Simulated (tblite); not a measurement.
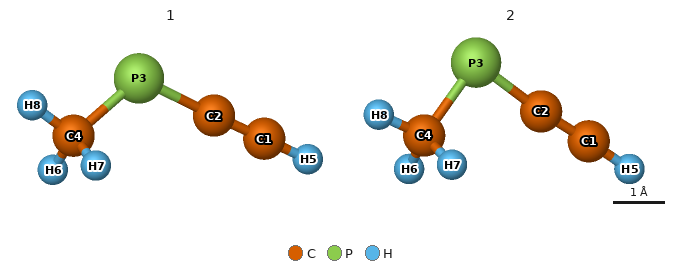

Two geometries of C3H4P (charge −1), drawn at one scale. One is the start of a relaxation, the other its converged end. The picture is a ball-and-stick view, seen at a tilt.

Computed with GFN2-xTB geometry optimisation, gas phase (tblite 0.8.0). 

Question: Which one is relaxed?

Answer: Structure 2 is the relaxed one. Over 32 geometry steps the energy falls by 12.0 kcal/mol. The largest move after the best rigid fit is that of H5, 0.46 Å. By element the largest moves are H 0.46 Å, C 0.35 Å, P 0.32 Å. Among the contacts that change: C2–P3 1.828 → 1.733 Å, C4–H6 1.085 → 1.092 Å, C1–C2 1.205 → 1.211 Å, C4–H8 1.097 → 1.091 Å. Among the angles between lasting bonds that change: C2–P3–C4 119.1° → 96.0°, C1–C2–P3 178.5° → 175.4°.

The GFN2-xTB geometry optimisation behind this (8 atoms in its input) took 0.11 s of wall time on one thread of Arm Neoverse V1, with a peak memory of 0.18 GiB. The host was shared with other jobs, which can slow a run.
